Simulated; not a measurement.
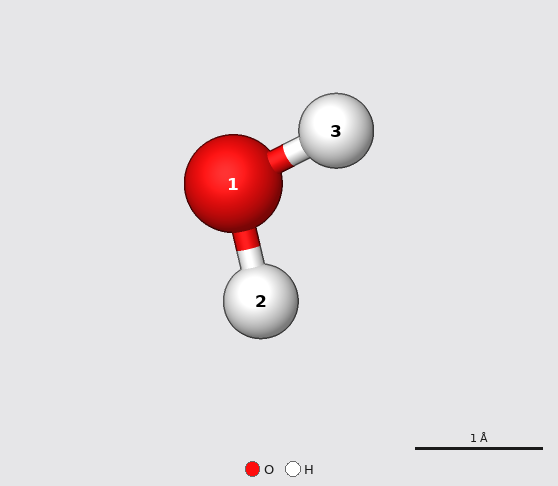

Orthographic view with a scale bar. Computed geometry: PBE0-D4/def2-TZVP optimisation. No frequency run is at hand to confirm it as a minimum.

Write Cartesian coordinates in Å in the frame of the picture: x to the right, y up, z towards the viewer, origin at the mean of the atomic positions.

```xyz
3
H2O
O   -0.34   0.17  -0.07
H   -0.13  -0.76  -0.16
H    0.47   0.59   0.23
```

The PBE0-D4/def2-TZVP relaxation behind this (3 atoms in its input) took 0.6 s on 4 threads of Arm Neoverse V2. The host was shared, so the time is rough. The program was a development build.
